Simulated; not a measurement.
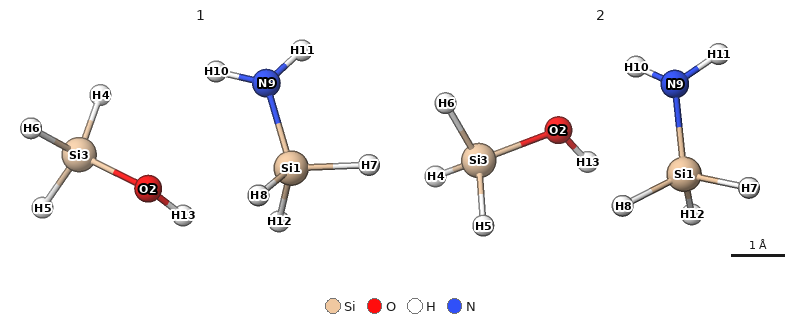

Two geometries of Si₂NH₉O, drawn at one scale. One is the start of a relaxation, the other its converged end. A ball-and-stick model, seen at a tilt.

Level of theory: RKS B3LYP-D4/6-31G* in the program. (no spin polarisation; force threshold 0.03 eV/Å; at most 50 steps)

**Which geometry has the lower energy?**

Structure 2 is the relaxed one. The run was meant to prepare an end point of a later path (reaction) calculation, from a guessed geometry; whether the relaxed structure still is that end point isn't judged here. After 35 accepted moves (36 points after the start) the energy has fallen by 0.121 eV. The largest force component goes from 0.7 to 0.026 eV/Å. The line search rejected the trial step at point 29 of the run, counted from 0. The largest moves after the best rigid fit, 1.99 Å, are those of H4 and H5. Largest moves by element: H 1.99 Å, O 1.58 Å, N 0.30 Å, Si 0.18 Å. Some distances before and after: Si1–H12 1.477 → 1.504 Å, O2–H13 0.986 → 0.968 Å, O2–Si3 1.671 → 1.677 Å, Si1–H8 1.483 → 1.487 Å. Bond angles that change, for instance: Si1–N9–H10 121.3° → 116.5°, H8–Si1–N9 113.4° → 110.9°, H7–Si1–N9 105.0° → 107.4°.

Run time: the B3LYP-D4/6-31G* relaxation behind this (13 atoms in its input) took 69 s of wall time on 2 threads of Arm Neoverse V2, with a peak memory of 0.18 GiB. The command was `dft run input.yaml --threads 2 --pin off --max-ram 3072MiB --backend cpu --events-out ev --progress --plain --runs-dir out`. The host was shared with other jobs. The program was a development build.
